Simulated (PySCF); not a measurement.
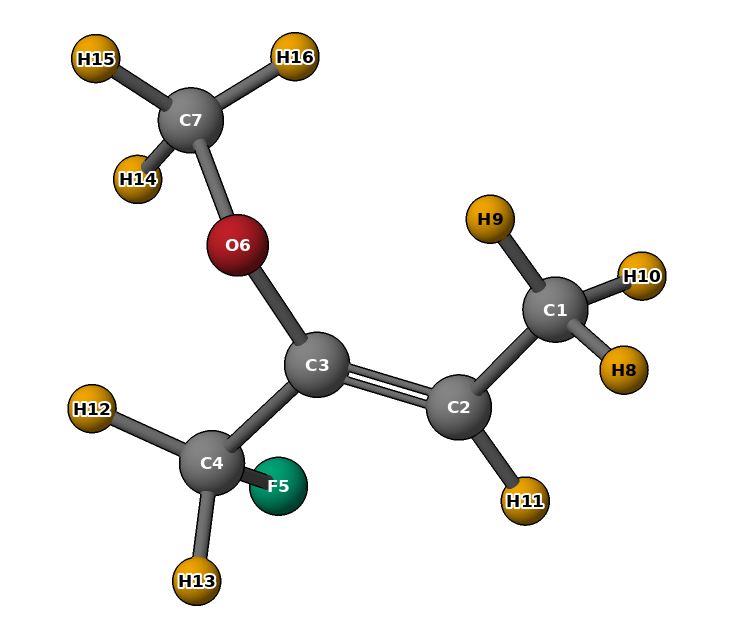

The questions are on isotropic NMR shieldings of the H atoms. Geometry: a frame of a GFN2-xTB molecular-dynamics simulation, not a minimum. Method: GIAO PBE0/pcSseg-1 NMR shielding, non-relativistic, gas phase (PySCF 2.14.0).

Which H atom is the most shielded (lowest chemical shift)?

Answer. H8 (30.81 ppm).

Which H atom is the least shielded (highest chemical shift)?

Answer. H11 (25.85 ppm).

How wide is the range of H shifts?

Answer. 4.96 ppm.

Give the isotropic NMR shieldings of the H atoms atom by atom.

| atom | σ (ppm) |
| --- | --- |
| H8 | 30.81 |
| H9 | 28.42 |
| H10 | 29.95 |
| H11 | 25.85 |
| H12 | 26.50 |
| H13 | 26.93 |
| H14 | 28.23 |
| H15 | 27.36 |
| H16 | 28.59 |

Cost: the PBE0/pcSseg-1 NMR shielding run behind this (16 atoms in its input) took 46 s of wall time on one thread (processor not recorded).
